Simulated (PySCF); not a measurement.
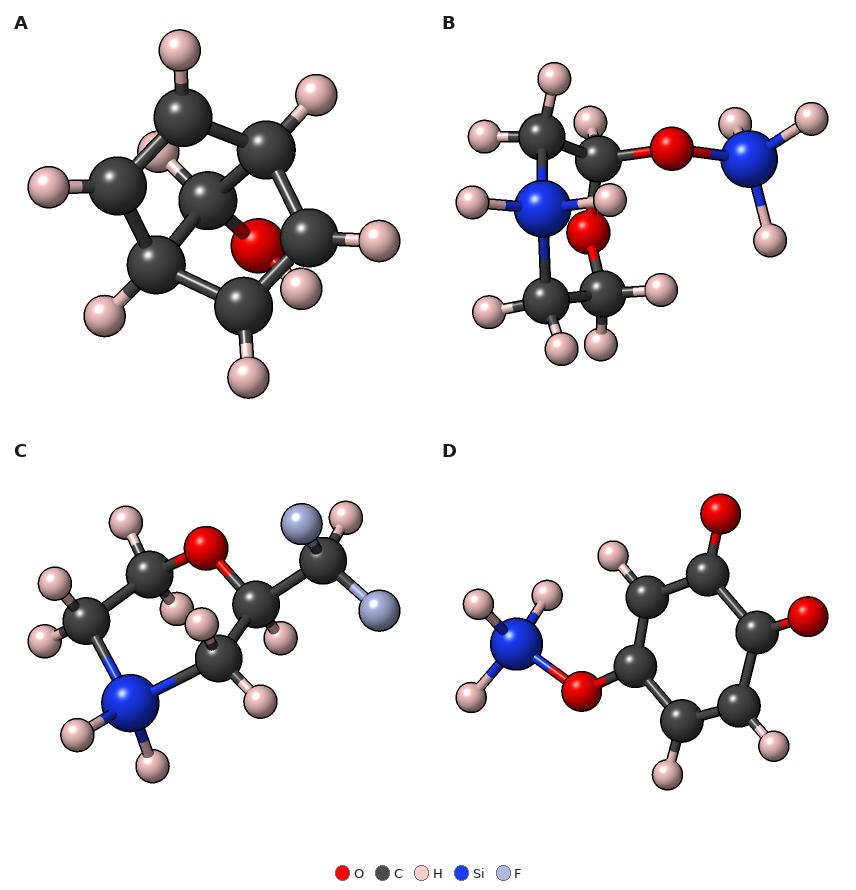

(Drawn from a calculation with PySCF.)

> Match each picture to its SMILES.
(1) FC(F)[C@H]1C[SiH2]CCO1
(2) [SiH3]O[C@@H]1C[SiH2]CCO1
(3) O=C1C=CC(O[SiH3])=CC1=O
(4) O[C@H]1[C@H]2C=C[C@@H]1C=C2

A is (4), B is (2), C is (1), D is (3).

Time and hardware: 4 timed runs behind this (inputs of 16 to 20 atoms) needed 1.8 to 4.6 min of wall time each, on one thread of Arm Neoverse N1. The hosts were shared, so the times are rough.
